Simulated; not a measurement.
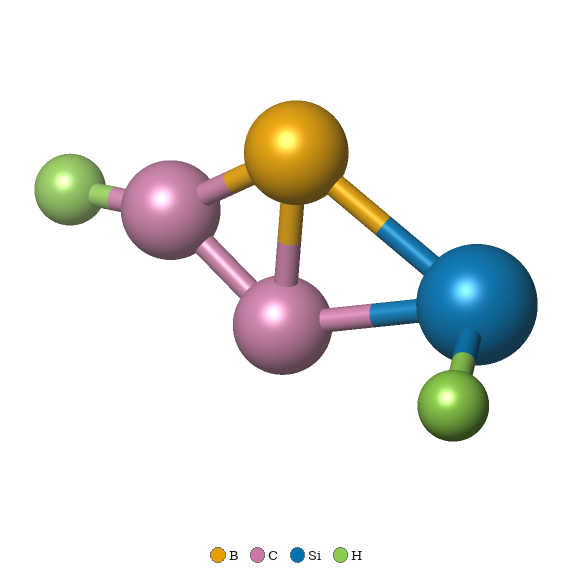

State: neutral, doublet. The computed structure is the end point of a PBE-D4/def2-SVP optimisation. No frequency run is at hand to confirm it as a minimum. Level of theory: UKS PBE-D4/def2-SVP.

Predict the main results.

The species is C2H2BSi.
- dipole moment: 0.89 D
- ⟨S²⟩ of the determinant: 0.760

Timing: the run behind this (6 atoms in its input) took 76 s of wall time on 2 threads of Arm Neoverse V1. The host was shared, so the time is rough. The program was a development build.
